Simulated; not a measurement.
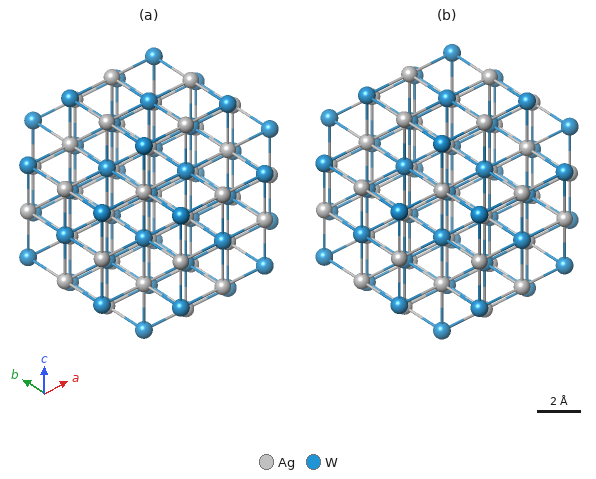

The structure of crystalline AgW (a generated structure, set up in Fm-3m) (coarse preliminary run) before (left) and after (right) a relaxation, at one scale.

Style: ball-and-stick. Shown: the conventional cell (4 times the calculation's cell), from a free direction. Lengths and directions refer to the drawn axes.

Method: DFT PBE, scalar-relativistic, plane waves, PAW.

Input
```yaml
crystal:
  lattice:
    - [0.0, 2.63129969, 2.63129969]
    - [2.63129969, 0.0, 2.63129969]
    - [2.63129969, 2.63129969, 0.0]
  atoms:
    - { symbol: Ag, position: [0.0, 0.0, 0.0] }
    - { symbol: W, position: [0.5, 0.5, 0.5] }
basis:
  ecutwfc: 420
kpoints:
  mp_grid: { grid: [6, 6, 6] }
hamiltonian:
  xc: pbe
scf:
  occupations: { method: gaussian, width: 0.1 }
  lower_state_search: "off"
output:
  forces: true
  stress: true
  eigenvalues: true
relax:
  adjacent_minimum: "off"
  f_tol: 0.04
  max_steps: 70
  cell: { stress_tol: 0.4 }
```

Launched with:
```bash
dft run input.yaml --threads 1 --pin off --max-ram 2048MiB --backend cpu --events-out ev --progress --plain --runs-dir out
```

Q: What changed between the two?

A: The energy falls by 18.4 meV per atom in 1 accepted move (3 points after the start). All forces vanish by symmetry, so only the cell relaxes. The pressure goes from 7.53 to −0.30 GPa. The line search rejected the trial step at point 1 of the run, counted from 0. The SCF was repeated once at an unchanged geometry on a basis and grid sized afresh for the cell, which shifted the energy by 0.3 meV per atom at most. The atoms keep their places relative to the cell (all moves are under 0.005 Å). The volume changes by +4.7 %, with a = b = c 5.263 → 5.344 Å (+1.5 %). Among the contacts that change: Ag1–W2 2.631 → 2.672 Å. The space group stays Fm-3m (No. 225).

Cost: the PBE cell relaxation behind this (2 atoms in its input) took 3.4 s of wall time on one thread of AMD EPYC 7R13 (Zen 3), with a peak memory of 0.37 GiB. The host was shared, so the time is rough. The program was a development build.
